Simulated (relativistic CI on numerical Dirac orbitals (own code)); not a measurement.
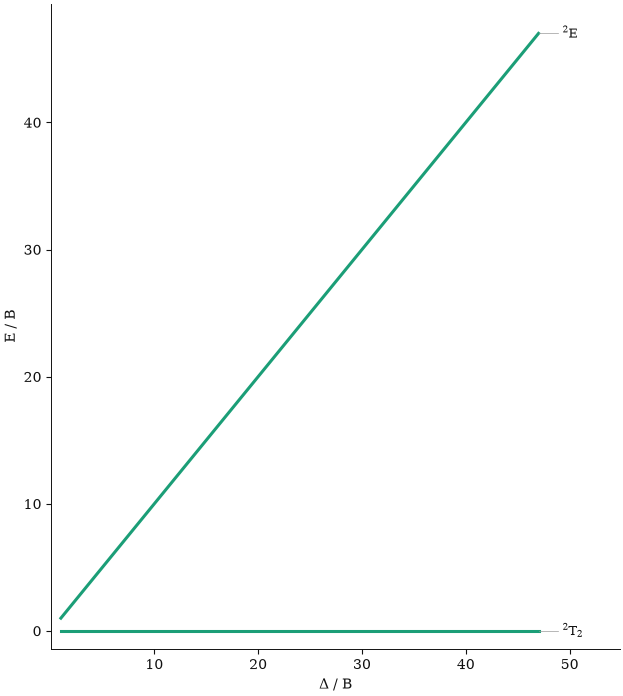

Term energies above the ground term against the cubic field splitting, with B = 890 cm⁻¹, C = 3,330 cm⁻¹. Parametric ligand-field model of a d shell (Racah B and C, crystal field, no spin-orbit coupling), computed by exact diagonalisation. Parity subscripts are left off.

> For which dⁿ configuration and site is this Tanabe–Sugano diagram drawn?

d¹ in an octahedral field (d⁹ in a tetrahedral field gives the same diagram). The ground term is ²T₂ over the whole range. At Δ/B = 35.0 the lowest spin-allowed transitions from ²T₂ go to ²E at 31,100 cm⁻¹ (321 nm).
